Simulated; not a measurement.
# Quasiparticle gap of C3N (honeycomb, ordered)

Wanted: the fundamental gap of C3N (honeycomb, ordered) with a many-body correction, and what it costs.

Program: an electronic-structure code. Level of theory: PBE, then G0W0 on it, plane waves, PAW. Results are calculated unless marked as measured.

**1. Starting point**

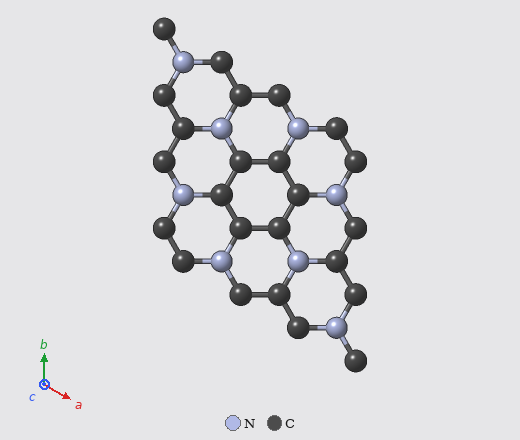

The cell as given, from above (nitrogen light blue, carbon dark grey). 2×2×1 cells are drawn.

The cell holds 8 atoms: 2 N and 6 C. Cell: a = 4.859 Å, b = 4.859 Å, c = 23.200 Å, α = 90.0°, β = 90.0°, γ = 120.0°. Vacuum lies along c.

The structure was relaxed with PBE. The runs that relaxed it are not among those shown. The Coulomb interaction is cut off across the vacuum.

**2. The PBE band structure**

Levels along a band path, at the cheap level, show where the edges lie and whether the meshes to come will hold them.

This step: DFT, PBE, plane waves, PAW; PAW set soft_1.

File input.yaml:

```yaml
crystal:
  lattice:
    - [4.8594418736, 0.0, 0.0]
    - [-2.4297209368, 4.2084001108, 0.0]
    - [0.0, 0.0, 23.2]
  atoms:
    - { symbol: "N", position: [0.3333333333, 0.6666666667, 0.5] }
    - { symbol: "N", position: [0.6666666667, 0.3333333333, 0.5] }
    - { symbol: C, position: [0.1666506101, 0.3333012201, 0.5] }
    - { symbol: C, position: [0.3333012201, 0.1666506101, 0.5] }
    - { symbol: C, position: [0.1666506101, 0.8333493899, 0.5] }
    - { symbol: C, position: [0.8333493899, 0.1666506101, 0.5] }
    - { symbol: C, position: [0.6666987799, 0.8333493899, 0.5] }
    - { symbol: C, position: [0.8333493899, 0.6666987799, 0.5] }
  periodic: [true, true, false]
kpoints:
  mp_grid: { grid: [6, 6, 1] }
  band_path:
    path:
      - [0, 0, 0]
      - [0.5, 0, 0]
      - [0.3333333333333, 0.3333333333333, 0]
      - [0, 0, 0]
    npoints: 10
hamiltonian:
  xc: pbe
  pseudopotentials: { kind: paw, paw: { folder: soft_1 } }
scf:
  occupations: { method: fermi_dirac, width: 0.02 }
  n_extra_bands: 6
output:
  eigenvalues: true
  write_density: true
  write_potential: true
  elf: true
  volumetric_format: npy
```

Started as:

```bash
$ dft run input.yaml --threads 4 --pin off --max-ram 17510MiB --backend cpu --events-out ev --progress --plain --runs-dir out
```

Numbers of over 12 decimals in the logs are rounded to 6 here.

The program printed:

```text
scf.n_extra_bands = 6 over 17 filled bands (N_el = 34.0): the run solves 23 bands
Engine: dft, aarch64-unknown-linux-gnu
Pseudopotentials: kind: paw
Pseudopotential: N, paw, valence charge 5, recommended cutoff 420 eV (normal), soft_1/N.paw
Pseudopotential: C, paw, valence charge 4, recommended cutoff 420 eV (normal), soft_1/C.paw
Functional definition: PBE
  parameter kappa = 0.804
  parameter beta = 0.066725
  exchange = pbe_x(kappa = kappa, mu = beta*pi^2/3)
  correlation = pbe_c(beta = beta)
Crystal: 8 atoms, lattice volume = 474.451 Å³
Basis set: ecut = 420 eV, 9251 PW (Γ)
Bands: 23, of which v1, the nominal top of the filled ones, is band 17 counted from 1 (16 counted from 0)
Symmetry: 24 space group operations
Space group: P6/mmm (ITA 191), of the structure as read, at distance tolerance 7.8e-5 Å
k-points: 7 of 36
Non-local potential: N, projectors of the file, l = 0: 2, l = 1: 2, l = 2: 1
Non-local potential: C, projectors of the file, l = 0: 2, l = 1: 2, l = 2: 1
PAW form: soft (Blöchl's): semilocal exchange-correlation on the pseudo side does not see the compensation charge
PAW one-centre angular grid: N, 110 points (default); XC on 64 Gauss nodes
PAW one-centre angular grid: C, 110 points (default); XC on 64 Gauss nodes
Initial density: superposition of atomic densities (neutral atoms: chi_scale 0, normalization atom)
Initial wavefunctions: pseudopotential atomic-orbital guess
Functional: x = pbe(κ = 0.804, μ = 0.219515), c = pbe(β = 0.066725)
SCF iter   1: F=—  HF=-2275.496544 eV  |F-HF|=—  |Δ(HF+E_count)|=         —  Δρ=4.77e-2  dr2=8.90e0  ethr=3.10e-3  ⟨swp⟩=13.0  Hψ=1326  notcnv=0
preconditioner: auto → Resta (q_TF=auto, 1.758 Å⁻¹)  ε∞=1.4  [insulator: Δε(μ)=0.764 eV  Ē_g=14.972 eV  σ=0.020 eV  W_gap=1.00  n_scr=54 (ndim 8)  ℏωp=9.4 eV  f_vac=0.802  D(μ)=0.00/eV (n_scr^D=0)  ε∞_Penn≈1.4  vacuum switching on, ρ_ref=1.6e-2 e/Å³]
SCF iter   2: F=—  HF=-2272.151501 eV  |F-HF|=—  |Δ(HF+E_count)|=    3.35e0  Δρ=1.83e-2  dr2=1.05e0  ethr=3.10e-3  ⟨swp⟩=4.3  Hψ=478  notcnv=0  defer=8
SCF iter   3: F=—  HF=-2271.845050 eV  |F-HF|=—  |Δ(HF+E_count)|=   3.06e-1  Δρ=3.90e-3  dr2=4.64e-2  ethr=3.08e-3  ⟨swp⟩=4.1  Hψ=449  notcnv=0  defer=9
SCF iter   4: F=—  HF=-2271.840335 eV  |F-HF|=—  |Δ(HF+E_count)|=   4.72e-3  Δρ=2.20e-3  dr2=1.84e-2  ethr=1.36e-4  ⟨swp⟩=4.1  Hψ=451  notcnv=0  defer=10
SCF iter   5: F=—  HF=-2271.836843 eV  |F-HF|=—  |Δ(HF+E_count)|=   3.49e-3  Δρ=6.81e-4  dr2=1.36e-3  ethr=5.41e-5  ⟨swp⟩=3.0  Hψ=288  notcnv=0  defer=10
SCF iter   6: F=—  HF=-2271.836709 eV  |F-HF|=—  |Δ(HF+E_count)|=   1.34e-4  Δρ=1.44e-4  dr2=6.05e-5  ethr=4.01e-6  ⟨swp⟩=2.4  Hψ=303  notcnv=0  defer=10
SCF iter   7: F=—  HF=-2271.836658 eV  |F-HF|=—  |Δ(HF+E_count)|=   5.12e-5  Δρ=1.71e-5  dr2=7.47e-7  ethr=1.78e-7  ⟨swp⟩=3.1  Hψ=359  notcnv=0  defer=10
SCF iter   8: F=-2271.836658 eV  HF=-2271.836658 eV  |F-HF|=1.14e-8  |Δ(HF+E_count)|=   1.31e-7  Δρ=3.71e-6  dr2=2.52e-8  ethr=2.94e-10  ⟨swp⟩=18.1  Hψ=1311  notcnv=0
SCF 1 converged in 8 iterations: F = -2271.836658 eV  dr2 = 2.52e-8
  greatest PAW one-centre occupation: 0.779 electrons in one spin orbital (limit 2), on the N atom at site 1 (counted from 0), in its partial waves of l = 0
NSCF: frozen V_eff on 31 k-points
WARN: The output density's exchange-correlation potential varies sharply where the density is thin. Do not read a vacuum level from v_tot or v_xc, or from such a field of the output density. On a cell that repeats whose density bears no net charge and no dipole along the vacuum's axis use v_es (v_loc + v_h of the components); under efield.dipole_correction with no amplitude use v_es + v_field, which holds any externa [...]
SCF converged after 8 iterations
Free energy (F): -2271.836658 eV
Harris-Foulkes:  -2271.836658 eV  (|F-HF|=1.14e-8)
Internal energy: -2271.836655 eV  (E = F + TS)
E sigma→0 (E₀):  -2271.836656 eV
Entropy (-TS):   -0.000003 eV (-0.000 meV/atom)
Fermi energy:    -2.955883 eV
--- Per-component energies (eV) ---
  E_band       = -490.367562
  E_kinetic    = 796.810888
  E_local      = -27845.797476  (includes V_loc(G=0)·N_el)
  E_nonlocal   = 207.896662
  E_hartree    = 13467.284245
  E_xc         = -398.449080
  E_vxc        = -494.828139  (∫ρ·V_xc dr)
  E_paw        = -858.011963  (= ΣΔE_a)
  E_vpaw       = -89.022403  (= ΣTr[D̂ρ^β])
  E_aug_tail   = 0.001949  (compensation charges beyond the density's cutoff)
  E_ewald      = 12358.428120
  E_smearing   = -0.000003  (= −TS)
  E_closure    = 0.000000  (closes the sum)
  Σ components = -2271.836658   (vs F -2271.836658, Δ=0.00e0)
--- Band table (eV; the first three rows and the last of 7) ---
  k-point 0: bands = [... 13 lower, -8.8683, -6.9331, -6.9331, -4.5892, -2.7597, -2.7597, -1.3066 (-1.3066°), -0.2916 (-0.2952°), ... 2 higher]
  k-point 1: bands = [... 13 lower, -9.1391, -7.6472, -7.0423, -4.0219, -2.4768, -1.9889, -1.0033 (-1.0034°), -0.0190 (-0.0329°), ... 2 higher]
  k-point 2: bands = [... 13 lower, -9.9920, -8.2956, -7.2347, -3.4088, -1.8978, -0.2454 (-0.2456°), -0.1537 (-0.1536°), 0.6875 (0.6739°), ... 2 higher]
  k-point 6: bands = [... 13 lower, -10.9075, -9.9882, -5.2062, -5.2062, 0.7833, 0.7833, 1.6367 (1.6366°), 1.6367 (1.6366°), ... 2 higher]
  ° read free of the cell's end (the report's vacuum.weakly_bound_levels)
```

It took 6.4 s on 4 threads of Arm Neoverse V1, shared host; peak memory 0.73 GiB; 23 s of CPU time.

Numbers from this step:

```yaml
filled_bands: 17
gap: 0.4004 eV
valence_top_at: M
conduction_bottom_at: Γ
least_direct_gap: 1.491 eV
cell_height: 23.2 Å
thickness_between_outer_atoms: 0 Å
ionisation_potential_top_face: 3.160 eV
electron_affinity_top_face: 2.760 eV
```

The gap is indirect, with the least direct gap 1.09 eV higher.

The electronic bands at the labelled points (eV, zero at the top of the highest nominally filled band):

```csv
point,band 14,band 15,band 16,band 17,band 18,band 19,band 20,band 21
Γ,-5.71,-3.77,-3.77,-1.43,0.40,0.40,1.85,2.87
M,-7.49,-5.30,-4.16,0.00,1.57,4.05,4.09,4.54
K,-7.75,-6.83,-2.05,-2.05,3.94,3.94,4.80,4.80
Γ,-5.71,-3.77,-3.77,-1.43,0.40,0.40,1.85,2.87
```

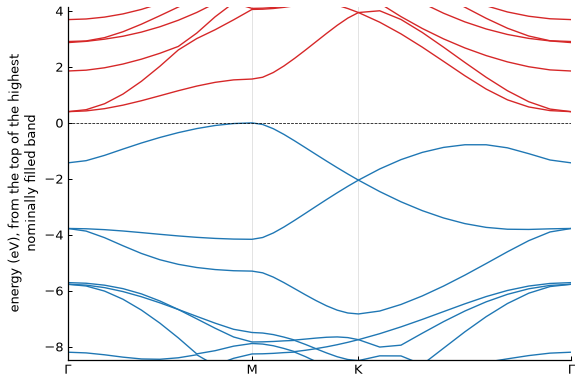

Electronic bands along the path; lines of filled and empty bands in two colours.

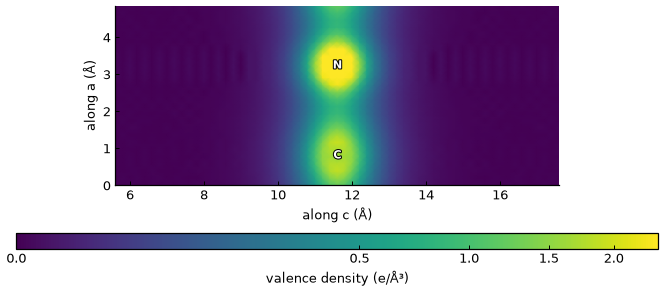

Valence density in the ca plane at fractional y = 0.333, with atoms of N and C within 0.2 Å of it. It is the smooth field of the valence electrons, not physical close to the nuclei. The colour scale is stretched toward low values. The far vacuum is left out of the map.

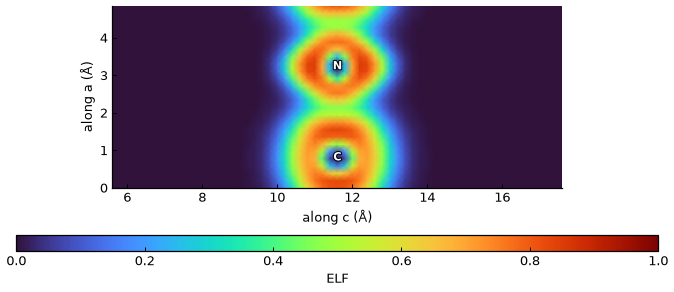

ELF in the ca plane at fractional y = 0.333, with atoms of N and C within 0.2 Å of it. It is the smooth field of the valence electrons, not physical close to the nuclei. The far vacuum is left out of the map.

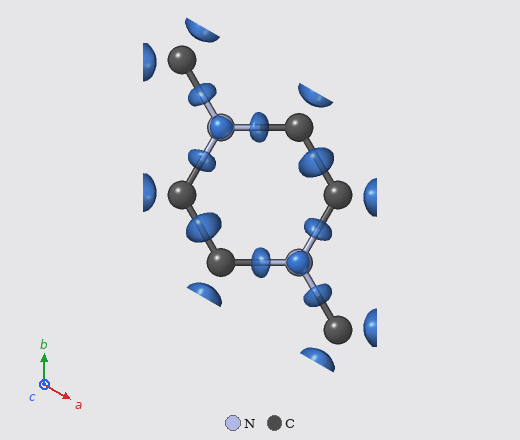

Surface of ELF = 0.84.

**3. One-shot GW**

Now the one-shot GW correction: screening in the RPA, then the self-energy of the levels asked for. This step takes PAW set soft_1 files.

This step: G0W0 on PBE, plane waves, PAW; PAW set soft_1.

input.yaml, the sections that differ from step 2:

```yaml
kpoints:
  mp_grid: { grid: [3, 3, 1] }
scf:
  occupations: { method: fixed }
  convergence: { dr2_threshold: 1.0e-10 }
gw:
  n_empty_bands: 325
  ecut_chi: 45.0
  qp_bands: [v2, c2]
  qp_kpoints: band_edges
  screening: { model: contour_deformation }
# crystal, hamiltonian: as in step 2
# output: removed
```

The program printed:

```text
[...]
Crystal: 8 atoms, lattice volume = 474.451 Å³
Basis set: ecut = 420 eV, 9251 PW (Γ)
Bands: 25, of which v1, the nominal top of the filled ones, is band 17 counted from 1 (16 counted from 0)
[... 1 set-up line as in the run before ...]
[...]
k-points: 3 of 9
[...]
SCF iter   1: F=—  HF=-2275.371966 eV  |F-HF|=—  |Δ(HF+E_count)|=         —  Δρ=4.82e-2  dr2=9.01e0  ethr=3.10e-3  ⟨swp⟩=6.3  Hψ=434  notcnv=0  defer=18
[...]
SCF iter  10: F=-2271.676540 eV  HF=-2271.676540 eV  |F-HF|=5.46e-12  |Δ(HF+E_count)|=  1.90e-10  Δρ=6.15e-8  dr2=1.41e-11  ethr=1.00e-12  ⟨swp⟩=24.7  Hψ=749  notcnv=0
SCF 1 converged in 10 iterations: F = -2271.676540 eV  dr2 = 1.41e-11
[...]
NSCF: frozen V_eff on 3 k-points
G₀W₀ screening: q 1/3
[... further progress lines ...]
[...]
SCF converged after 10 iterations
Free energy (F): -2271.676540 eV
[...]
Internal energy: -2271.676540 eV  (E = F + TS)
E sigma→0 (E₀):  -2271.676540 eV
Fermi energy:    -3.374743 eV
[...]
--- Band table (eV) ---
  k-point 0: bands = [... 13 lower, -8.8035, -6.9424, -6.9424, -4.5435, -2.7646, -2.7646, -1.2990 (-1.2990°), -0.2761 (-0.2800°), ... 4 higher]
  k-point 1: bands = [... 13 lower, -9.9796, -8.2732, -7.2432, -3.3747, -1.9047, -0.2443 (-0.2445°), -0.1449 (-0.1449°), 0.6804 (0.6671°), ... 4 higher]
  k-point 2: bands = [... 13 lower, -10.8720, -9.9970, -5.1926, -5.1926, 0.8006, 0.8006, 1.6354 (1.6352°), 1.6372 (1.6370°), ... 4 higher]
  ° read free of the cell's end (the report's vacuum.weakly_bound_levels)
--- G₀W₀: contour deformation, 7 samples at zero and on the imaginary axis and 1 off it, 9 q-points, 325 empty bands' worth ---
  eigenvalues of the whole cell's RPA ε∞ on this k-mesh (on a slab, of 1 + 4πα/V) = 1.0842, 7.9747, 7.9747; static W/v taken at q = 0 is 0.396339
  bands read: the sum over 342 bands ends inside a degenerate multiplet in 1 slot, whose members it reads at an even weight; the widest, k=0: bands 342 to 343 (counted from 1) at 1/2 each
  gw.qp_kpoints: band_edges: 3 of 3 stored k-points solved, in 1 pass; an edge of the gap read off the rows below is read off those points alone
  `?` marks the rows in doubt; gw_qp.tsv's column doubts and the gw_qp event give each row's grounds
    ik  band        ε_KS         Σx   Σc(E_QP)       V_xc       Z   E_QP_lin       E_QP  E_QP is
     0    16     -6.9424   -17.4146     2.9483   -14.6218  0.6795    -6.7815    -6.7869  root
     0    17     -4.5435   -19.3798     3.1578   -16.3364  0.6006    -4.4287    -4.4292  root
     0    18     -2.7646    -9.6554    -3.3875   -13.9133  0.6675    -1.8336    -1.8942  root
     0    19     -2.7646    -9.6554    -3.3875   -13.9133  0.6675    -1.8336    -1.8942  root
     1    16     -7.2432   -17.3268     3.0351   -14.3506  0.6258    -7.1846    -7.1842  root
     1    17     -3.3747   -18.2155     2.0887   -16.5030  0.6504    -3.0077    -2.9985  root
     1    18     -1.9047   -10.1033    -3.7031   -14.8075  0.6574    -0.8171    -0.9036  root
     1    19     -0.2443    -1.8086    -2.6081    -4.4827  0.7437    -0.1782    -0.1784  root
     2    16     -5.1926   -17.7312     2.4115   -15.5991  0.6398    -4.9183    -4.9131  root
     2    17     -5.1926   -17.7312     2.4115   -15.5991  0.6398    -4.9183    -4.9131  root
     2    18      0.8006   -10.9980    -4.3300   -16.4022  0.6194     1.9946     1.8748  root ?
     2    19      0.8006   -10.9980    -4.3300   -16.4022  0.6194     1.9946     1.8748  root ?
```

Wall time 29 s (4 threads); peak memory 1.7 GiB; 1.8 min of CPU time.

This step gave:

| Property | Result |
| --- | --- |
| bands summed | 342 |
| plane waves in the screening matrix | 343 |
| q-points in the mesh | 9 |
| G0W0 gap on the mesh | 1.104 eV |
| k of the valence top | 0, 0.3333, 0 |
| k of the conduction bottom | 0, 0, 0 |
| starting gap on the mesh | 0.6102 eV |
| Z at the valence top | 0.6504 |
| Z at the conduction bottom | 0.6675 |
| least direct G0W0 gap on the computed points | 2.095 eV |

The gap on the mesh goes from 0.61 eV to 1.10 eV, a correction of +0.49 eV. Between the two edge states, bare exchange in place of the xc potential would open the gap by 5.97 eV, and correlation takes back 5.48 eV. The start differs from the 0.40 eV found before because this mesh misses an edge.

Limits: finite bands, cutoff and mesh; coarse mesh for a sheet. v1 is the top filled band, c1 the lowest empty one. The levels before and after the correction (eV, zero at the valence-band top of each column):

```csv
,conduction bottom,valence top
Kohn-Sham,0.61,0.00
G0W0,1.10,0.00
```

```csv
,level,occupation,energy (eV)
Kohn-Sham,Γ v2,2,-3.568
Kohn-Sham,Γ v1,2,-1.169
Kohn-Sham,Γ c1-c2,0,0.610
Kohn-Sham,(0 0.333 0) v2,2,-3.868
Kohn-Sham,(0 0.333 0) v1,2,0.000
Kohn-Sham,(0 0.333 0) c1,0,1.470
Kohn-Sham,(0 0.333 0) c2,0,3.130
G0W0,Γ v2,2,-3.788
G0W0,Γ v1,2,-1.431
G0W0,Γ c1-c2,0,1.104
G0W0,(0 0.333 0) v2,2,-4.186
G0W0,(0 0.333 0) v1,2,0.000
G0W0,(0 0.333 0) c1,0,2.095
G0W0,(0 0.333 0) c2,0,2.820
```

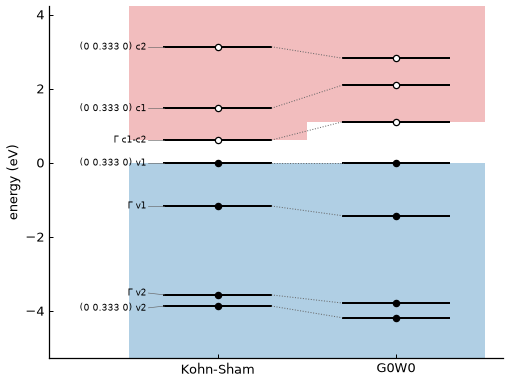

Levels before and after the correction. Shaded: valence and conduction bands. Filled marks are occupied levels, open marks empty ones.

The parts of the quasiparticle energy at the two band edges (eV; QP = start + Σx + Σc − Vxc):

```csv
run,edge,start,Σx,Σc,Vxc,Z,QP
G0W0,valence top,-3.37,-18.22,2.09,-16.50,0.65,-3.00
G0W0,conduction bottom,-2.76,-9.66,-3.39,-13.91,0.67,-1.89
```

**4. Outcome**

| Quantity | Value |
| --- | --- |
| PBE gap | 0.40 eV, indirect |
| G0W0 gap on the mesh | 1.10 eV, from k = (0.000, 0.333, 0.000) to k = Γ |
| GW settings | 3×3×1 mesh, 325 empty bands, screening to 45 eV, PAW set soft_1 files |
| known limits | not at the basis limit; coarse mesh for a sheet |

**Reading.** The starting gap on the GW mesh lies 0.21 eV above that of the first step, which used other files or more points, so the gap over the zone is lower by roughly that much. The correction moves the gap on the mesh from 0.61 eV to 1.10 eV (+0.49 eV): the valence edge shifts by +0.38 eV and the conduction edge by +0.87 eV on the run's own scale; in a sheet such absolute shifts are far from their band limit. Z is 0.65 and 0.67 at the edges. The GW step took 29 s, about 4.5 times the 6.4 s of the PBE step. Bands and cutoff are finite, so the gap is not at the basis limit. The miss can reach some tenths of an eV and take either sign; the mesh is an error of its own. The mesh in the plane is coarse for a sheet; gap and any exciton binding can still move on denser ones.

[Paths, hosts, dates, memory and timing lines, banners, echoed tables and standing remarks are left out of the program output.]

[Logs are printed without paths, hosts, clocks, repeated set-up lines and the standing remarks that a program may print on its own settings, such as how far it seeks lower states.]

[Runs of the session that timed out or met a known fault of the program may be left out.]

[Cells called generated may have been cut or substituted from an entry of the Crystallography Open Database or the Materials Project.]

[Hosts, paths, dates, database ids (printed as entryN), source tags and the programs' standing remarks are cut or masked in the printed files.]
